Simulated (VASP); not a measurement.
**Na: formation energy of a vacancy on the Na site**

Wanted: what a vacancy on the Na site costs in Na and how the lattice relaxes round it.

Method: PBEsol; plane waves and PAW (Na), in VASP 6.6.1.

## (1) The host crystal

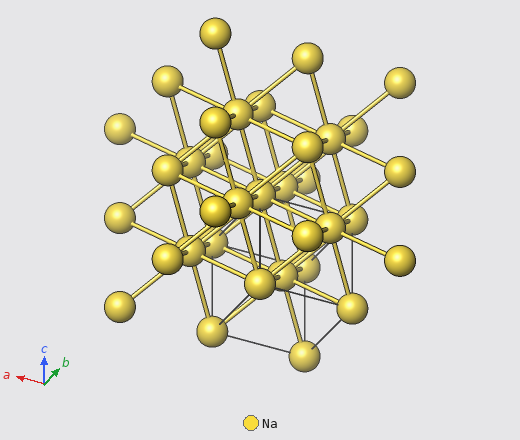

Start, viewed from a free direction; sodium yellow. 2×2×2 cells are drawn. This picture shows the conventional cell, with its axes. Some periodic images of atoms are drawn too.

## (2) The host at zero pressure

The later steps need the crystal at this functional's own lattice; a raised cutoff keeps the stress reliable while the cell changes.

The input, INCAR:

```
SYSTEM = Na
PREC = Accurate
ENCUT = 350
EDIFF = 1E-06
NELM = 120
ISMEAR = 1
SIGMA = 0.15
LREAL = .FALSE.
ALGO = Normal
GGA = PS
NBANDS = 6
LORBIT = 11
LWAVE = .FALSE.
LCHARG = .FALSE.
KPAR = 8
IBRION = 2
NSW = 40
ISIF = 3
EDIFFG = -0.02
POTIM = 0.4
```

The input, POSCAR:

```
Na
1.0
   -2.1150000000      2.1150000000      2.1150000000
    2.1150000000     -2.1150000000      2.1150000000
    2.1150000000      2.1150000000     -2.1150000000
Na
1
Direct
    0.0000000000      0.0000000000      0.0000000000
```

The input, KPOINTS:

```
Automatic mesh
0
Gamma
11 11 11
0 0 0
```

PAW data sets: Na (PBE family, release 64).

Launch:

```sh
> mpirun -np 8 vasp_std
```

The program printed:

```text
[banner, memory and clock lines left out]
running    8 mpi-ranks, on    1 nodes
 distrk:  each k-point on    1 cores,    8 groups
 distr:  one band on    1 cores,    1 groups

 POSCAR found type information on POSCAR Na
 POSCAR found :  1 types and       1 ions
|                                                                             |
|           W    W    AA    RRRRR   N    N  II  N    N   GGGG   !!!           |
|           W    W   A  A   R    R  NN   N  II  NN   N  G    G  !!!           |
|           W    W  A    A  R    R  N N  N  II  N N  N  G       !!!           |
|           W WW W  AAAAAA  RRRRR   N  N N  II  N  N N  G  GGG   !            |
|           WW  WW  A    A  R   R   N   NN  II  N   NN  G    G                |
|           W    W  A    A  R    R  N    N  II  N    N   GGGG   !!!           |
|                                                                             |
|     For optimal performance we recommend to set                             |
|       NCORE = 2 up to number-of-cores-per-socket                            |
|     NCORE specifies how many cores store one orbital (NPAR=cpu/NCORE).      |
|     This setting can greatly improve the performance of VASP for DFT.       |
|     The default, NCORE=1 might be grossly inefficient on modern             |
|     multi-core architectures or massively parallel machines. Do your        |
|     Unfortunately you need to use the default for GW and RPA                |
|     calculations (for HF NCORE is supported but not extensively tested      |
|     yet).                                                                   |
|                                                                             |

|                                                                             |
|               ----> ADVICE to this user running VASP <----                  |
|                                                                             |
|     You enforced a specific xc type in the INCAR file but a different       |
|     [... a line on the potential file left out ...]
|     I HOPE YOU KNOW WHAT YOU ARE DOING!                                     |
|                                                                             |

 LDA part: xc-table for (Slater+PW92), standard interpolation
 POSCAR, INCAR and KPOINTS ok, starting setup
 FFT: planning ... GRIDC
 FFT: planning ... GRID_SOFT
 FFT: planning ... GRID
 WAVECAR not read
 entering main loop
       N       E                     dE             d eps       ncg     rms          rms(c)
DAV:   1    -0.118302084794E+01   -0.11830E+01   -0.10187E+02   672   0.335E+01
DAV:   2    -0.139692121217E+01   -0.21390E+00   -0.19981E+00   906   0.471E+00
DAV:   3    -0.139783502878E+01   -0.91382E-03   -0.91403E-03   828   0.342E-01
DAV:   4    -0.139783673770E+01   -0.17089E-05   -0.17089E-05   966   0.133E-02
DAV:   5    -0.139783674168E+01   -0.39796E-08   -0.39985E-08   858   0.449E-04    0.217E-01
DAV:   6    -0.139753888712E+01    0.29785E-03   -0.27026E-05   756   0.328E-02    0.145E-01
DAV:   7    -0.139708328993E+01    0.45560E-03   -0.84554E-05   690   0.602E-02    0.846E-03
DAV:   8    -0.139708161906E+01    0.16709E-05   -0.21023E-06  1050   0.540E-03    0.198E-03
DAV:   9    -0.139708159825E+01    0.20815E-07   -0.12208E-07   702   0.125E-03
   1 F= -.13970816E+01 E0= -.13972964E+01  d E =-.139708E+01
 curvature:   0.00 expect dE= 0.000E+00 dE for cont linesearch  0.000E+00
 trial: gam= 0.00000 g(F)=  0.321E-65 g(S)=  0.711E-03 ort = 0.000E+00 (trialstep = 0.100E+01)
 search vector abs. value=  0.711E-03
 bond charge predicted
       N       E                     dE             d eps       ncg     rms          rms(c)
DAV:   1    -0.139772396200E+01   -0.64234E-03   -0.35462E-04   744   0.595E-02    0.359E-03
DAV:   2    -0.139772461295E+01   -0.65095E-06   -0.61321E-06   852   0.892E-03
   2 F= -.13977246E+01 E0= -.13979351E+01  d E =-.643015E-03
 ZBRENT: can't locate minimum, use default step
 trial-energy change:   -0.000643  1 .order   -0.000643   -0.000711   -0.000574
 step:   4.0000(harm=  5.1852)  dis= 0.00000  next Energy=    -1.398926 (dE=-0.184E-02)
 bond charge predicted
       N       E                     dE             d eps       ncg     rms          rms(c)
DAV:   1    -0.139879911342E+01   -0.10752E-02   -0.32816E-03   744   0.183E-01    0.110E-02
DAV:   2    -0.139880422851E+01   -0.51151E-05   -0.56091E-05   846   0.271E-02    0.668E-03
DAV:   3    -0.139880446417E+01   -0.23566E-06   -0.66527E-07   822   0.351E-03
   3 F= -.13988045E+01 E0= -.13990015E+01  d E =-.172287E-02
 curvature:  -2.38 expect dE=-0.663E-04 dE for cont linesearch -0.663E-04
 trial: gam=-0.15859 g(F)=  0.733E-66 g(S)=  0.278E-04 ort = 0.141E-03 (trialstep = 0.160E+01)
 search vector abs. value=  0.109E-05
 reached required accuracy - stopping structural energy minimisation
```

Run time: 2.2 s. Hardware: 8 MPI ranks of Intel Xeon 6975P-C (Granite Rapids), shared host; peak memory 1 GiB.

The logs omit lines about the potential files and the build; timing stands in the text.

Parts of OUTCAR (step 2):

```text
ion  position               nearest neighbor table
   1  0.000  0.000  0.000-

  LATTYP: Found a body centered cubic cell.
 ALAT       =     4.2300000000

 Subroutine GETGRP returns: Found 48 space group operations
 (whereof 48 operations were pure point group operations)

The static configuration has the point symmetry O_h .

 Found     56 irreducible k-points:

   k-points           NKPTS =     56   k-points in BZ     NKDIM =     56   number of bands    NBANDS=      6

   dimension x,y,z NGX =    24 NGY =   24 NGZ =   24
   dimension x,y,z NGXF=    48 NGYF=   48 NGZF=   48

   ENCUT  =  350.0 eV  25.72 Ry    5.07 a.u.   5.59  5.59  5.59*2*pi/ulx,y,z

   NELECT =       1.0000    total number of electrons

 k-points in reciprocal lattice and weights: Automatic mesh
   0.00000000  0.00000000  0.00000000       0.001
   0.09090909  0.00000000  0.00000000       0.009
   0.18181818  0.00000000  0.00000000       0.009
   0.27272727  0.00000000  0.00000000       0.009
   0.36363636  0.00000000  0.00000000       0.009
   0.45454545  0.00000000  0.00000000       0.009
   0.09090909  0.09090909  0.00000000       0.018
   0.18181818  0.09090909  0.00000000       0.036
   0.27272727  0.09090909  0.00000000       0.036
[...]
-0.45454545 -0.45454545  0.36363636       0.006
  -0.45454545  0.45454545  0.45454545       0.005

 average (electrostatic) potential at core
       1 -43.5531

 E-fermi :   0.6285

 k-point     1 :       0.0000    0.0000    0.0000
  band No.  band energies     occupation
      1      -2.7051      2.00000
      2      12.4173      0.00000
      3      12.4173      0.00000
      4      12.4173      0.00000
      5      13.4378      0.00000
      6      13.4378      0.00000

 k-point     2 :       0.0909    0.0000    0.0000
  band No.  band energies     occupation
      1      -2.5592      2.00000
      2      10.6759      0.00000
      3      11.5971      0.00000
      4      11.8044      0.00000
      5      12.3855      0.00000
      6      12.7914      0.00000

 k-point     3 :       0.1818    0.0000    0.0000
  band No.  band energies     occupation
      1      -2.1231      2.00000
      2       8.3186      0.00000
      3      10.5484      0.00000
      4      11.0045      0.00000
      5      11.3920      0.00000
      6      12.3133      0.00000

  Total       -0.0154931     -0.0154931     -0.0154931      0.0000000     -0.0000000      0.0000000
  in kB       -0.6803313     -0.6803313     -0.6803313      0.0000000     -0.0000000      0.0000000
  external PRESSURE =      -0.6803313 kB  Pullay stress =       0.0000000 kB

  energy-cutoff  :      350.00
  volume of cell :       36.49
      direct lattice vectors                 reciprocal lattice vectors
    -2.089407624  2.089407624  2.089407624     0.000000000  0.239302276  0.239302276
     2.089407624 -2.089407624  2.089407624     0.239302276  0.000000000  0.239302276
     2.089407624  2.089407624 -2.089407624     0.239302276  0.239302276  0.000000000

 POSITION                                       TOTAL-FORCE (eV/Angst)
 -----------------------------------------------------------------------------------
      0.00000     -0.00000      0.00000         0.000000      0.000000     -0.000000
 -----------------------------------------------------------------------------------
    total drift:                                0.000000      0.000000      0.000000

  FREE ENERGIE OF THE ION-ELECTRON SYSTEM (eV)
  ---------------------------------------------------
  free  energy   TOTEN  =        -1.3988044642 eV

  energy  without entropy=       -1.3993955356  energy(sigma->0) =       -1.39900149

 reached required accuracy - stopping structural energy minimisation

 total charge
# of ion       s       p       d       tot
------------------------------------------
    1        0.096   0.026   0.000   0.121

[... 3 further parts left out ...]
```

CONTCAR:

```
Na
   1.00000000000000
    -2.0894076243650463    2.0894076243650463    2.0894076243650463
     2.0894076243650463   -2.0894076243650463    2.0894076243650463
     2.0894076243650463    2.0894076243650463   -2.0894076243650463
  Na
     1
Direct
     0.0000000000000000    0.0000000000000000    0.0000000000000000
```

This run has no spin polarisation. Its electron count is odd, so without a moment it is a metal by construction. The k-mesh is coarse for a metal. The PAW data sets were made with PBE, which is usual practice but a small mismatch for other functionals. The data set Na keeps the semicore shell frozen, which is cheaper and a little less accurate. The run keeps the 48 symmetry operations of its start, so it cannot find a distortion of lower symmetry.

The steps of the relaxation:

```tsv
step	energy less that of the first step (eV)	largest force (eV/Å)	pressure (GPa)	volume (Å³)
1	0.0000	0.0000	-0.33	37.84
2	-0.0006	0.0000	-0.27	37.50
3	-0.0017	0.0000	-0.07	36.49
```

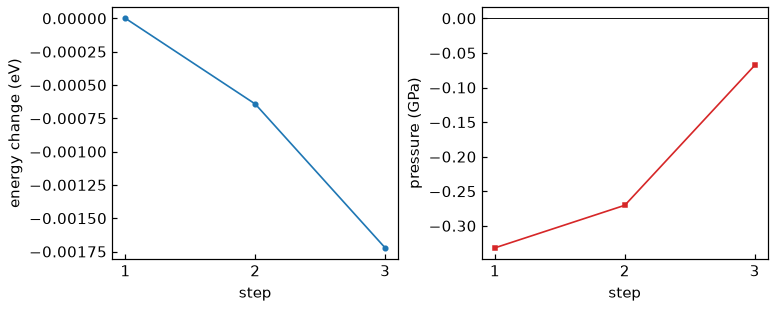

Energy and pressure along the relaxation.

```tsv
conventional cell, symmetrised	before	after	change
a (Å)	4.230	4.179	-1.2 %
b (Å)	4.230	4.179	-1.2 %
c (Å)	4.230	4.179	-1.2 %
volume (Å³/atom)	37.84	36.49	-3.6 %
```

Final coordinates:

```cif
data_structure
_symmetry_space_group_name_H-M 'P 1'
_symmetry_Int_Tables_number 1
_cell_length_a 3.6190
_cell_length_b 3.6190
_cell_length_c 3.6190
_cell_angle_alpha 109.471
_cell_angle_beta 109.471
_cell_angle_gamma 109.471
_cell_volume 36.49
loop_
_atom_site_label
_atom_site_type_symbol
_atom_site_fract_x
_atom_site_fract_y
_atom_site_fract_z
_atom_site_occupancy
Na1 Na 0.00000 0.00000 0.00000 1
```

This step gave:

```
electronic cycles       : 14
electrons               : 1
free energy (TOTEN)     : -1.399 eV
energy at zero smearing : -1.399 eV
Fermi energy            : 0.6285 eV
metallic                : yes
```

The run ended after 3 ionic steps, 0.002 eV below its first step, once forces and stress met EDIFFG = -0.02.

(Part 1 of 3 ends here.)

[Lines on the potential files, build, host, timing and source positions are cut from VASP's logs without a mark.]

[Logs are printed without paths, hosts, clocks, repeated set-up lines and the standing remarks that a program may print on its own settings, such as how far it seeks lower states.]

[Hosts, paths, dates, database ids (printed as entryN), source tags and the programs' standing remarks are cut or masked in the printed files.]

[Runs that stopped without an error message from VASP are left out.]

[In band tables of VASP the shares of atoms and orbitals are scaled to a sum of 1 inside the atoms' spheres.]
